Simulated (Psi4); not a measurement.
# AlClOF (charge +1): single-point calculation

System: AlClOF, charge +1.
Method: B2PLYP/6-311+G**, RKS (Psi4 1.11).

The geometry is that of the parent species in another charge or spin state. The geometry comes from this level: PBE0-D4/def2-TZVP.

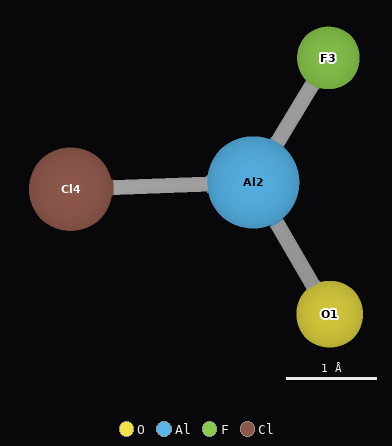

Fig. 1: The structure as given in the input (ball-and-stick view, seen at a tilt; atoms are numbered from 1 in the order of the input). Sticks mark near contacts. Bond lengths as drawn: Al–Cl 2.06 Å, Al–F 1.63 Å and Al–O 1.72 Å.

Input file (job.json)
```
{
  "schema_name": "qcschema_input",
  "schema_version": 1,
  "molecule": {
    "schema_name": "qcschema_molecule",
    "schema_version": 2,
    "symbols": ["O", "Al", "F", "Cl"],
    "geometry": [1.87706496, 1.11815095, 2.44681739, 0.11697405, -0.17990193, 0.03155843, 0.52553284, -3.1581103, -0.65932544, -2.41450307, 2.10591079, -1.85741181],
    "molecular_charge": 1,
    "molecular_multiplicity": 1,
    "fix_symmetry": "c1",
    "fix_com": true,
    "fix_orientation": true
  },
  "driver": "energy",
  "model": {
    "method": "b2plyp",
    "basis": "6-311+G**"
  },
  "keywords": {
    "puream": true,
    "e_convergence": 1e-09,
    "d_convergence": 1e-08,
    "scf_type": "pk",
    "dft_radial_points": 99,
    "dft_spherical_points": 590,
    "num_frozen_docc": 12
  }
}
```

Run on 1 thread of Intel Xeon @ 2.90GHz (Ice Lake), 192 GiB of memory available, shared host.

Launched with:
```bash
psi4 --qcschema job.json -n 1 --memory 1600MB
```

Log
```
Psi4 1.11 release

   => Loading Basis Set <=

    Name: 6-311+G**
    Role: ORBITAL
    Keyword: BASIS

         ---------------------------------------------------------
                                   SCF
                              RKS Reference
                        1 Threads,   1525 MiB Core
         ---------------------------------------------------------

  ==> Geometry <==

    Molecular point group: c1
    Full point group: C1

    Geometry (in Bohr), charge = 1, multiplicity = 1:

       Center              X                  Y                   Z               Mass
    ------------   -----------------  -----------------  -----------------  -----------------
         O            1.877064960000     1.118150950000     2.446817390000    15.994914619570
         AL           0.116974050000    -0.179901930000     0.031558430000    26.981538530000
         F            0.525532840000    -3.158110300000    -0.659325440000    18.998403162730
         CL          -2.414503070000     2.105910790000    -1.857411810000    34.968852682000

  Running in c1 symmetry.

  Rotational constants: A =      0.23162  B =      0.10099  C =      0.07033 [cm^-1]
  Rotational constants: A =   6943.66362  B =   3027.70367  C =   2108.51491 [MHz]
  Nuclear repulsion =  186.705653578560344

  Charge       = 1
  Multiplicity = 1
  Electrons    = 46
  Nalpha       = 23
  Nbeta        = 23

  ==> Algorithm <==

  SCF Algorithm Type is PK.
  DIIS enabled.
  MOM disabled.
  Fractional occupation disabled.
  Guess Type is SAD.
  Energy threshold   = 1.00e-09
  Density threshold  = 1.00e-08
  Integral threshold = 1.00e-12

  ==> Primary Basis <==

  Basis Set: 6-311+G**
    Blend: 6-311+G**
    Number of shells: 48
    Number of basis functions: 104
    Number of Cartesian functions: 108
    Spherical Harmonics?: true
    Max angular momentum: 2

  ==> DFT Potential <==

   => LibXC <=

    Version 7.1.2

   => Composite Functional: B2PLYP <=

    B2PLYP Double Hybrid Exchange-Correlation Functional

    Deriv               =              1
    GGA                 =           TRUE
    Meta                =          FALSE

    Exchange Hybrid     =           TRUE
    MP2 Hybrid          =           TRUE

   => Exchange Functionals <=

    0.4700     XC_GGA_X_B88

   => Exact (HF) Exchange <=

    0.5300               HF

   => Correlation Functionals <=

    0.7300     XC_GGA_C_LYP

   => MP2 Correlation <=

    0.2700       MP2

   => LibXC Density Thresholds  <==

    XC_GGA_C_LYP:  1.00E-14
    XC_GGA_X_B88:  1.00E-15

   => Molecular Quadrature <=

    Radial Scheme          =       TREUTLER
    Pruning Scheme         =           NONE
    Nuclear Scheme         =       TREUTLER

    Blocking Scheme        =         OCTREE
    BS radius alpha        =              1
    Pruning alpha          =              1
    Radial Points          =             99
    Spherical Points       =            590
    Total Points           =         226731
    Total Blocks           =           1741
    Max Points             =            256
    Max Functions          =             94
    Weights Tolerance      =       1.00E-15

  ==> Integral Setup <==

  Using in-core PK algorithm.
   Calculation information:
      Number of atoms:                   4
      Number of AO shells:              48
      Number of primitives:             89
      Number of atomic orbitals:       108
      Number of basis functions:       104

      Integral cutoff                 1.00e-12
      Number of threads:                 1

  Performing in-core PK
  Using 29817060 doubles for integral storage.
  We computed 535782 shell quartets total.
  Whereas there are 692076 unique shell quartets.

  ==> DiskJK: Disk-Based J/K Matrices <==

    J tasked:                  Yes
    K tasked:                  Yes
    wK tasked:                  No
    Memory [MiB]:              892
    Schwarz Cutoff:          1E-12

  Cached 50.0% of DFT collocation blocks in 0.234 [GiB].

  Minimum eigenvalue in the overlap matrix is 1.1921706613E-03.
  Reciprocal condition number of the overlap matrix is 1.8995352430E-04.
    Using symmetric orthogonalization.

  ==> Pre-Iterations <==

  SCF Guess: Superposition of Atomic Densities via on-the-fly atomic UHF (no occupation information).

   -------------------------
    Irrep   Nso     Nmo
   -------------------------
     A        104     104
   -------------------------
    Total     104     104
   -------------------------

  ==> Iterations <==

                        Total Energy        Delta E     RMS |[F,P]|

   @RKS iter SAD:  -876.26671685993767   -8.76267e+02   0.00000e+00
   @RKS iter   1:  -875.94385510431846    3.22862e-01   1.03498e-02 DIIS/ADIIS
   @RKS iter   2:  -869.42818709496999    6.51567e+00   2.50092e-02 DIIS/ADIIS
   @RKS iter   3:  -876.45193352364277   -7.02375e+00   7.69697e-03 DIIS/ADIIS
   @RKS iter   4:  -876.52889438605405   -7.69609e-02   6.71635e-03 DIIS/ADIIS
   @RKS iter   5:  -876.68412474487707   -1.55230e-01   3.74688e-03 DIIS/ADIIS
   @RKS iter   6:  -876.76528821930742   -8.11635e-02   1.39721e-03 DIIS/ADIIS
   @RKS iter   7:  -876.77739021770071   -1.21020e-02   7.40471e-04 DIIS/ADIIS
   @RKS iter   8:  -876.78076015999409   -3.36994e-03   1.55119e-04 DIIS/ADIIS
   @RKS iter   9:  -876.78093987142029   -1.79711e-04   1.17066e-04 DIIS/ADIIS
   @RKS iter  10:  -876.78117418163254   -2.34310e-04   3.34267e-05 DIIS
   @RKS iter  11:  -876.78130346390060   -1.29282e-04   4.73689e-05 DIIS
   @RKS iter  12:  -876.78135329034444   -4.98264e-05   3.54145e-06 DIIS
   @RKS iter  13:  -876.78135384509665   -5.54752e-07   5.79924e-06 DIIS
   @RKS iter  14:  -876.78135410203163   -2.56935e-07   2.03982e-06 DIIS
   @RKS iter  15:  -876.78135415753889   -5.55073e-08   2.97401e-07 DIIS
   @RKS iter  16:  -876.78135416029784   -2.75895e-09   1.35615e-07 DIIS
   @RKS iter  17:  -876.78135416078169   -4.83851e-10   6.92243e-08 DIIS
   @RKS iter  18:  -876.78135416083887   -5.71845e-11   1.28107e-08 DIIS
   @RKS iter  19:  -876.78135416084012   -1.25056e-12   4.84747e-09 DIIS
  Energy and wave function converged.

  ==> Post-Iterations <==

   Electrons on quadrature grid:
      Ntotal   =   45.9999995167 ; deviation = -4.833e-07

    Orbital Energies [Eh]
    ---------------------

    Doubly Occupied:

       1A   -103.225769     2A    -57.391406     3A    -25.562687
       4A    -20.188962     5A    -10.218152     6A     -7.857973
       7A     -7.854784     8A     -7.852128     9A     -4.785476
      10A     -3.242624    11A     -3.241441    12A     -3.240173
      13A     -1.552168    14A     -1.442439    15A     -1.213575
      16A     -0.844236    17A     -0.788892    18A     -0.781290
      19A     -0.743829    20A     -0.734250    21A     -0.720323
      22A     -0.668756    23A     -0.656708

    Virtual:

      24A     -0.528724    25A     -0.235460    26A     -0.200967
      27A     -0.113373    28A     -0.106021    29A     -0.089738
      30A     -0.077504    31A     -0.058297    32A     -0.046167
      33A     -0.031197    34A     -0.024142    35A     -0.014753
      36A      0.004093    37A      0.026492    38A      0.042823
      39A      0.065350    40A      0.073276    41A      0.076906
      42A      0.087729    43A      0.129420    44A      0.137187
      45A      0.155770    46A      0.184066    47A      0.239225
      48A      0.263647    49A      0.263853    50A      0.302910
      51A      0.332314    52A      0.337688    53A      0.347512
      54A      0.465490    55A      0.538362    56A      0.581279
      57A      0.597493    58A      0.628353    59A      0.667134
      60A      0.695544    61A      0.710128    62A      0.776333
      63A      0.803714    64A      0.818658    65A      0.859021
      66A      0.895466    67A      0.957043    68A      1.150030
      69A      1.239618    70A      1.242225    71A      1.319086
      72A      1.412600    73A      1.888901    74A      2.137805
      75A      2.145058    76A      2.251710    77A      2.561435
      78A      2.578366    79A      2.657912    80A      2.659949
      81A      3.004060    82A      3.752657    83A      3.756784
      84A      3.801931    85A      3.828778    86A      4.026544
      87A      4.345256    88A      4.797239    89A      4.804347
      90A      4.855607    91A      6.349745    92A      6.391428
      93A      6.397000    94A      7.950475    95A      8.184030
      96A      8.328070    97A      9.662092    98A     25.898384
      99A     25.925131   100A     26.261411   101A     50.072032
     102A     67.378481   103A    121.093054   104A    216.791225

    Final Occupation by Irrep:
              A
    DOCC [    23 ]
    NA   [    23 ]
    NB   [    23 ]

  @RKS Final Energy:  -876.78135416084012

   => Energetics <=

    Nuclear Repulsion Energy =            186.7056535785603444
    One-Electron Energy =               -1574.9288005014220744
    Two-Electron Energy =                 542.7872380242713461
    DFT Exchange-Correlation Energy =     -31.3454452622496831
    Empirical Dispersion Energy =           0.0000000000000000
    VV10 Nonlocal Energy =                  0.0000000000000000
    Total Energy =                       -876.7813541608401238

Computation Completed

Properties will be evaluated at   0.000000,   0.000000,   0.000000 [a0]

Properties computed using the SCF density matrix

 Multipole Moments:

 ------------------------------------------------------------------------------------
     Multipole            Electronic (a.u.)      Nuclear  (a.u.)        Total (a.u.)
 ------------------------------------------------------------------------------------

 L = 1.  Multiply by 2.5417464519 to convert [e a0] to [Debye]
 Dipole X            :         19.5823671          -19.7795743           -0.1972072
 Dipole Y            :        -12.8716672           13.9839732            1.1123060
 Dipole Z            :         17.7071114          -17.5251310            0.1819804
 Magnitude           :                                                    1.1442168

 ------------------------------------------------------------------------------------

	total time  =         16 seconds =       0.27 minutes

   => Loading Basis Set <=

    Name: (6-311+G** AUX)
    Role: RIFIT
    Keyword: DF_BASIS_MP2

	 --------------------------------------------------------
	                          DF-MP2
	      2nd-Order Density-Fitted Moller-Plesset Theory
	              RMP2 Wavefunction,   1 Threads

	 --------------------------------------------------------

   => Auxiliary Basis Set <=

  Basis Set: (6-311+G** AUX)
    Blend: HEAVY-AUG-CC-PVTZ-RI
    Number of shells: 130
    Number of basis functions: 506
    Number of Cartesian functions: 654
    Spherical Harmonics?: true
    Max angular momentum: 4

	 --------------------------------------------------------
	                 NBF =   104, NAUX =   506
	 --------------------------------------------------------
	   CLASS    FOCC     OCC    AOCC    AVIR     VIR    FVIR
	   PAIRS      12      23      11      81      81       0
	 --------------------------------------------------------

	-----------------------------------------------------------
	 ==================> DF-MP2 Energies <====================
	-----------------------------------------------------------
	 Reference Energy          =    -876.7813541608401238 [Eh]
	 Singles Energy            =      -0.0000000000000000 [Eh]
	 Same-Spin Energy          =      -0.1939878693829886 [Eh]
	 Opposite-Spin Energy      =      -0.5884388871447712 [Eh]
	 Correlation Energy        =      -0.7824267565277598 [Eh]
	 Total Energy              =    -877.5637809173679216 [Eh]
	-----------------------------------------------------------
	 ================> DF-SCS-MP2 Energies <==================
	-----------------------------------------------------------
	 SCS Same-Spin Scale       =       0.3333333333333333 [-]
	 SCS Opposite-Spin Scale   =       1.2000000000000000 [-]
	 SCS Same-Spin Energy      =      -0.0646626231276629 [Eh]
	 SCS Opposite-Spin Energy  =      -0.7061266645737254 [Eh]
	 SCS Correlation Energy    =      -0.7707892877013883 [Eh]
	 SCS Total Energy          =    -877.5521434485415284 [Eh]
	-----------------------------------------------------------

    B2PLYP Energy Summary
    ---------------------
    DFT Reference Energy                  =  -876.7813541608401238
    Scaled MP2 Correlation                =    -0.2112552242624952
    @Final double-hybrid DFT total energy =  -876.9926093851025826

	total time  =          0 seconds =       0.00 minutes

    Psi4 run time: 0:00:15.97
```

File result.json
```
{
 "driver": "energy",
 "model": {
  "method": "b2plyp",
  "basis": "6-311+G**"
 },
 "success": true,
 "return_result": -876.9926093851026,
 "properties": {
  "calcinfo_nbasis": 104,
  "calcinfo_nmo": 104,
  "calcinfo_nalpha": 23,
  "calcinfo_nbeta": 23,
  "calcinfo_natom": 4,
  "nuclear_repulsion_energy": 186.70565357856034,
  "return_energy": -876.9926093851026,
  "scf_one_electron_energy": -1574.928800501422,
  "scf_two_electron_energy": 542.7872380242713,
  "scf_xc_energy": -31.345445262249683,
  "scf_dipole_moment": [-0.19720721375489347, 1.1123060067290602, 0.18198035883363772],
  "scf_total_energy": -876.7813541608401,
  "scf_iterations": 19
 }
}
```

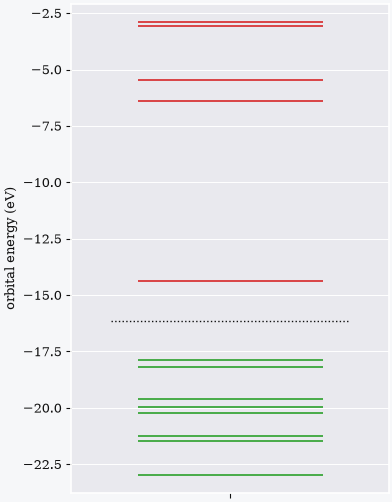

Fig. 2: Orbital energies near the frontier; the dotted line parts filled from empty levels, and levels within 0.02 eV of each other stand side by side. Highest filled −17.87 eV, lowest empty −14.39 eV, 3.48 eV apart.

Results in brief

- outcome: converged
- total energy: −876.992609 hartree
- SCF energy: −876.781354 hartree
- basis functions: 104
- HOMO: −17.87 eV
- LUMO: −14.39 eV
- wall time: 17 s
- peak memory: 0.68 GiB
